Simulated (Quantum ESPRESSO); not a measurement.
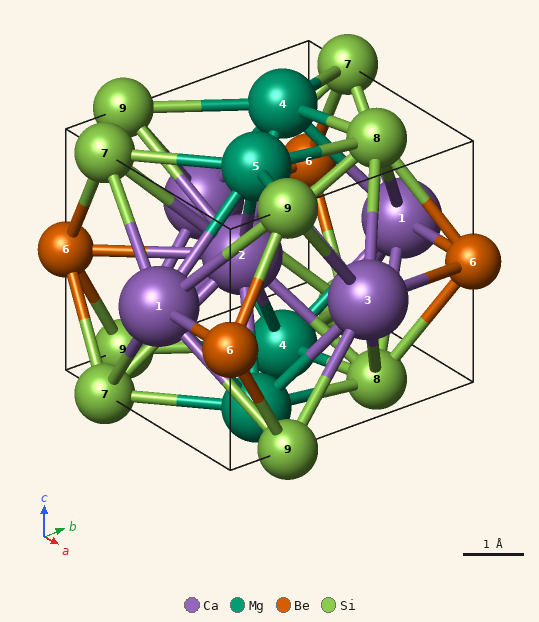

The structure (ball-and-stick view of the cell of the calculation, seen slightly off an axis; atoms are numbered from 1 in the order of the input). An atom can appear more than once, as a periodic image.

## Run report: Ca$_{3}$Mg$_{2}$BeSi$_{3}$, relaxation of cell and atoms (part 1 of 2)

- system: Ca$_{3}$Mg$_{2}$BeSi$_{3}$ (9 atoms in the cell)
- method: Kohn-Sham DFT of a periodic cell, SOGGA with D2, SSSP 1.3 efficiency PBE, no spin polarisation (Quantum ESPRESSO 7.5)

The structure was made by swapping elements on the sites of another compound; it need not be a known phase.

**Input**
```
&CONTROL
  calculation = 'vc-relax'
  prefix = 'pwscf'
  outdir = './tmp'
  pseudo_dir = './pseudo'
  tprnfor = .true.
  tstress = .true.
  disk_io = 'low'
  nstep = 40
  forc_conv_thr = 0.0004
  etot_conv_thr = 1d-05
/
&SYSTEM
  ibrav = 0
  A = 6.85730511
  nat = 9
  ntyp = 4
  ecutwfc = 55
  ecutrho = 440
  nbnd = 34
  input_dft = 'XC-000I-000I-150L-130L-000I-000I'
  occupations = 'smearing'
  smearing = 'mp'
  degauss = 0.00367493
  vdw_corr = 'grimme-d2'
/
&ELECTRONS
  conv_thr = 1.8d-09
  electron_maxstep = 120
  mixing_beta = 0.5
/
&IONS
  ion_dynamics = 'bfgs'
/
&CELL
  cell_dynamics = 'bfgs'
  press = 0
  press_conv_thr = 0.3
/
ATOMIC_SPECIES
Ca    40.0780 Ca_pbe_v1.uspp.F.UPF
Mg    24.3050 Mg.pbe-n-kjpaw_psl.0.3.0.UPF
Be     9.0122 be_pbe_v1.4.uspp.F.UPF
Si    28.0850 Si.pbe-n-rrkjus_psl.1.0.0.UPF
CELL_PARAMETERS alat
   1.0000000000    0.0000000000    0.0000000000
  -0.4999999993    0.8660254028    0.0000000000
   0.0000000000    0.0000000000    0.6104550567
ATOMIC_POSITIONS alat
Ca     0.5669999700    0.0000000000    0.3052275284
Ca     0.2165000153    0.3749890254    0.3052275284
Ca    -0.2834999846    0.4910363774    0.3052275284
Mg    -0.0000000045    0.5773502714    0.0000000000
Mg     0.5000000052    0.2886751314    0.0000000000
Be     0.0000000000    0.0000000000    0.3052275284
Si     0.2370000000    0.0000000000    0.0000000000
Si     0.3815000006    0.6607773823    0.0000000000
Si    -0.1184999998    0.2052480205    0.0000000000
K_POINTS automatic
2 2 3 1 1 1
```

Run as:
```bash
OMP_NUM_THREADS=1 pw.x -in pw.in > pw.out
```

**Output**
```
This program is part of the open-source Quantum ESPRESSO suite
     for quantum simulation of materials; please cite
         "P. Giannozzi et al., J. Phys.:Condens. Matter 21 395502 (2009);
         "P. Giannozzi et al., J. Phys.:Condens. Matter 29 465901 (2017);
         "P. Giannozzi et al., J. Chem. Phys. 152 154105 (2020);
          URL
     in publications or presentations arising from this work. More details at

     file Mg.pbe-n-kjpaw_psl.0.3.0.UPF: wavefunction(s)  3S renormalized

     IMPORTANT: XC functional enforced from input :
     Exchange-correlation= XC-000I-000I-150L-130L-000I-000I
                           (   0   0 150 130   0   0   0)
     Any further DFT definition will be discarded
     Please, verify this is what you really want

     Message from routine setup:
     using ibrav=0 with symmetry is DISCOURAGED, use correct ibrav instead

     G-vector sticks info
     --------------------
     sticks:   dense  smooth     PW     G-vecs:    dense   smooth      PW
     Sum        5089    2539    721               179441    63403    9463

     Using Slab Decomposition

     bravais-lattice index     =            0
     lattice parameter (alat)  =      12.9584  a.u.
     unit-cell volume          =    1150.3801 (a.u.)^3
     number of atoms/cell      =            9
     number of atomic types    =            4
     number of electrons       =        50.00
     number of Kohn-Sham states=           34
     kinetic-energy cutoff     =      55.0000  Ry
     charge density cutoff     =     440.0000  Ry
     scf convergence threshold =      1.8E-09
     mixing beta               =       0.5000
     number of iterations used =            8  plain     mixing
     energy convergence thresh.=      1.0E-05
     force convergence thresh. =      4.0E-04
     press convergence thresh. =      3.0E-01
     Exchange-correlation= XC-000I-000I-150L-130L-000I-000I
                           (   0   0 150 130   0   0   0)
     nstep                     =           40

     celldm(1)=  12.958429  celldm(2)=   0.000000  celldm(3)=   0.000000
     celldm(4)=   0.000000  celldm(5)=   0.000000  celldm(6)=   0.000000

     crystal axes: (cart. coord. in units of alat)
               a(1) = (   1.000000   0.000000   0.000000 )
               a(2) = (  -0.500000   0.866025   0.000000 )
               a(3) = (   0.000000   0.000000   0.610455 )

     reciprocal axes: (cart. coord. in units 2 pi/alat)
               b(1) = (  1.000000  0.577350 -0.000000 )
               b(2) = (  0.000000  1.154701  0.000000 )
               b(3) = (  0.000000 -0.000000  1.638122 )

     PseudoPot. # 1 for Ca read from file:
     Ca_pbe_v1.uspp.F.UPF
     Pseudo is Ultrasoft + core correction, Zval = 10.0
     Generated by new atomic code, or converted to UPF format
     Using radial grid of  845 points,  6 beta functions with:
                l(1) =   0
                l(2) =   0
                l(3) =   1
                l(4) =   1
                l(5) =   2
                l(6) =   2
     Q(r) pseudized with  8 coefficients,  rinner =    1.500   1.500   1.500
                                                       1.500   1.500

     PseudoPot. # 2 for Mg read from file:
     Mg.pbe-n-kjpaw_psl.0.3.0.UPF
     Pseudo is Projector augmented-wave + core cor, Zval =  2.0
     Generated using "atomic" code by A. Dal Corso  v.5.0.99 svn rev. 10869
     Shape of augmentation charge: PSQ
     Using radial grid of 1129 points,  4 beta functions with:
                l(1) =   0
                l(2) =   0
                l(3) =   1
                l(4) =   1
     Q(r) pseudized with 0 coefficients

     PseudoPot. # 3 for Be read from file:
     be_pbe_v1.4.uspp.F.UPF
     Pseudo is Ultrasoft, Zval =  4.0
     Generated by new atomic code, or converted to UPF format
     Using radial grid of  769 points,  6 beta functions with:
                l(1) =   0
                l(2) =   0
                l(3) =   0
                l(4) =   1
                l(5) =   1
                l(6) =   2
     Q(r) pseudized with 10 coefficients,  rinner =    1.000   1.000   1.000
                                                       1.000   1.000

     PseudoPot. # 4 for Si read from file:
     Si.pbe-n-rrkjus_psl.1.0.0.UPF
     Pseudo is Ultrasoft + core correction, Zval =  4.0
     Generated using "atomic" code by A. Dal Corso  v.5.1
     Using radial grid of 1141 points,  6 beta functions with:
                l(1) =   0
                l(2) =   0
                l(3) =   1
                l(4) =   1
                l(5) =   2
                l(6) =   2
     Q(r) pseudized with 0 coefficients

     atomic species   valence    mass     pseudopotential
     Ca               10.00    40.07800     Ca( 1.00)
     Mg                2.00    24.30500     Mg( 1.00)
     Be                4.00     9.01220     Be( 1.00)
     Si                4.00    28.08500     Si( 1.00)

     12 Sym. Ops. (no inversion) found

   Cartesian axes

     site n.     atom                  positions (alat units)
         1        Ca     tau(   1) = (   0.5670000   0.0000000   0.3052275  )
         2        Ca     tau(   2) = (   0.2165000   0.3749890   0.3052275  )
         3        Ca     tau(   3) = (  -0.2835000   0.4910364   0.3052275  )
         4        Mg     tau(   4) = (  -0.0000000   0.5773503   0.0000000  )
         5        Mg     tau(   5) = (   0.5000000   0.2886751   0.0000000  )
         6        Be     tau(   6) = (   0.0000000   0.0000000   0.3052275  )
         7        Si     tau(   7) = (   0.2370000   0.0000000   0.0000000  )
         8        Si     tau(   8) = (   0.3815000   0.6607774   0.0000000  )
         9        Si     tau(   9) = (  -0.1185000   0.2052480   0.0000000  )

     -------------------------------------------------
     Parameters for Dispersion (Grimme-D2) Correction:
     -------------------------------------------------
       atom      VdW radius       C_6

        Ca         2.785        374.666
        Mg         2.578        198.087
        Be         2.661         55.853
        Si         3.243        320.200

     number of k points=     4  Methfessel-Paxton smearing, width (Ry)=  0.0037
                       cart. coord. in units 2pi/alat
        k(    1) = (   0.2500000   0.4330127   0.2730204), wk =   0.6666667
        k(    2) = (   0.2500000   0.4330127  -0.8190611), wk =   0.3333333
        k(    3) = (   0.2500000  -0.1443376   0.2730204), wk =   0.6666667
        k(    4) = (   0.2500000  -0.1443376  -0.8190611), wk =   0.3333333

     Dense  grid:   179441 G-vectors     FFT dimensions: (  90,  90,  54)

     Smooth grid:    63403 G-vectors     FFT dimensions: (  64,  64,  40)

     WARNING: libxc functional with ID  130 depends
      on external parameters: check the user_guide of
      QE if you need to modify them or to check their
      default values.

     Initial potential from superposition of free atoms

     starting charge      49.9799, renormalised to      50.0000
     Starting wfcs are   55 randomized atomic wfcs

     Self-consistent Calculation

     iteration #  1     ecut=    55.00 Ry     beta= 0.50
     Davidson diagonalization with overlap
     ethr =  1.00E-02,  avg # of iterations =  2.5

     Threshold (ethr) on eigenvalues was too large:
     Diagonalizing with lowered threshold

     Davidson diagonalization with overlap
     ethr =  1.46E-04,  avg # of iterations =  7.5

     total energy              =    -351.42686003 Ry
     estimated scf accuracy    <       0.07298350 Ry

     iteration #  2     ecut=    55.00 Ry     beta= 0.50
     Davidson diagonalization with overlap
     ethr =  1.46E-04,  avg # of iterations =  4.2

     total energy              =    -351.43260580 Ry
     estimated scf accuracy    <       0.04288588 Ry

     iteration #  3     ecut=    55.00 Ry     beta= 0.50
     Davidson diagonalization with overlap
     ethr =  8.58E-05,  avg # of iterations =  2.0

     total energy              =    -351.44033206 Ry
     estimated scf accuracy    <       0.00549782 Ry

     iteration #  4     ecut=    55.00 Ry     beta= 0.50
     Davidson diagonalization with overlap
     ethr =  1.10E-05,  avg # of iterations =  4.0

     total energy              =    -351.44075628 Ry
     estimated scf accuracy    <       0.00028180 Ry

     iteration #  5     ecut=    55.00 Ry     beta= 0.50
     Davidson diagonalization with overlap
     ethr =  5.64E-07,  avg # of iterations =  9.5

     total energy              =    -351.44119087 Ry
     estimated scf accuracy    <       0.00002984 Ry

     iteration #  6     ecut=    55.00 Ry     beta= 0.50
     Davidson diagonalization with overlap
     ethr =  5.97E-08,  avg # of iterations =  5.5

     total energy              =    -351.44121919 Ry
     estimated scf accuracy    <       0.00000231 Ry

     iteration #  7     ecut=    55.00 Ry     beta= 0.50
     Davidson diagonalization with overlap
     ethr =  4.61E-09,  avg # of iterations =  4.0

     total energy              =    -351.44122081 Ry
     estimated scf accuracy    <       0.00000026 Ry

     iteration #  8     ecut=    55.00 Ry     beta= 0.50
     Davidson diagonalization with overlap
     ethr =  5.29E-10,  avg # of iterations =  6.0

     total energy              =    -351.44122121 Ry
     estimated scf accuracy    <       0.00000001 Ry

     iteration #  9     ecut=    55.00 Ry     beta= 0.50
     Davidson diagonalization with overlap
     ethr =  2.68E-11,  avg # of iterations =  7.0

     End of self-consistent calculation

          k = 0.2500 0.4330 0.2730 (  7934 PWs)   bands (ev):

   -92.3614 -32.4104 -32.4000 -32.3896 -13.6465 -13.6130 -13.5960 -13.5803
   -13.5766 -13.5026 -13.4824 -13.4153 -13.4134  -1.6170   0.3409   0.6412
     3.8669   4.0939   4.6137   5.3374   6.2940   6.7134   6.7314   7.1157
     7.8536   8.4556   8.5512   8.9643   9.5423   9.7618  10.0956  10.6735
    10.6931  10.9959

          k = 0.2500 0.4330-0.8191 (  7904 PWs)   bands (ev):

   -92.3614 -32.4083 -32.3980 -32.3878 -13.6634 -13.6420 -13.6376 -13.6218
   -13.5696 -13.4950 -13.4773 -13.4118 -13.4090  -1.1849   0.9929   1.1684
     2.8341   4.4484   4.5078   4.6532   5.0070   5.4181   7.2700   7.3881
     7.5760   7.6584   8.6014   9.4971   9.8590   9.9574  10.0930  10.1135
    10.2346  10.3996

          k = 0.2500-0.1443 0.2730 (  7922 PWs)   bands (ev):

   -92.3614 -32.4168 -32.3935 -32.3896 -13.6906 -13.6234 -13.5859 -13.5798
   -13.5668 -13.5378 -13.4473 -13.4056 -13.3862  -1.7894   0.6208   0.9879
     3.2189   4.1206   4.5526   4.9446   6.0697   6.6681   6.8913   6.9934
     8.3075   8.5060   8.8322   9.3629   9.5793   9.8366  10.4370  10.6594
    10.7719  11.4094

          k = 0.2500-0.1443-0.8191 (  7926 PWs)   bands (ev):

   -92.3614 -32.4146 -32.3917 -32.3878 -13.6808 -13.6771 -13.6289 -13.6211
   -13.5592 -13.5312 -13.4420 -13.4018 -13.3829  -1.2377   1.1332   1.3356
     2.5877   3.9254   4.5057   4.9820   5.4233   5.4808   6.3072   6.7391
     7.8169   8.2789   9.0235   9.2711   9.4327  10.2163  10.6217  10.6516
    10.8023  10.9061

     the Fermi energy is     8.2869 ev

!    total energy              =    -351.44122125 Ry
     estimated scf accuracy    <          1.2E-09 Ry
     smearing contrib. (-TS)   =      -0.00035256 Ry
     internal energy E=F+TS    =    -351.44086869 Ry

     The total energy is F=E-TS. E is the sum of the following terms:
     one-electron contribution =    -102.86850523 Ry
     hartree contribution      =      62.32636676 Ry
     xc contribution           =     -61.42033025 Ry
     ewald contribution        =    -188.57734666 Ry
     Dispersion Correction     =      -0.20421848 Ry
     one-center paw contrib.   =     -60.69683483 Ry

     convergence has been achieved in   9 iterations

     Forces acting on atoms (cartesian axes, Ry/au):
```

Run time: the SOGGA+D2 cell relaxation behind this (9 atoms in its input) needed 22 min (wall time) on one thread of Intel Xeon Platinum 8259CL (Skylake/Cascade Lake). The host was shared with other jobs, which can slow a run.
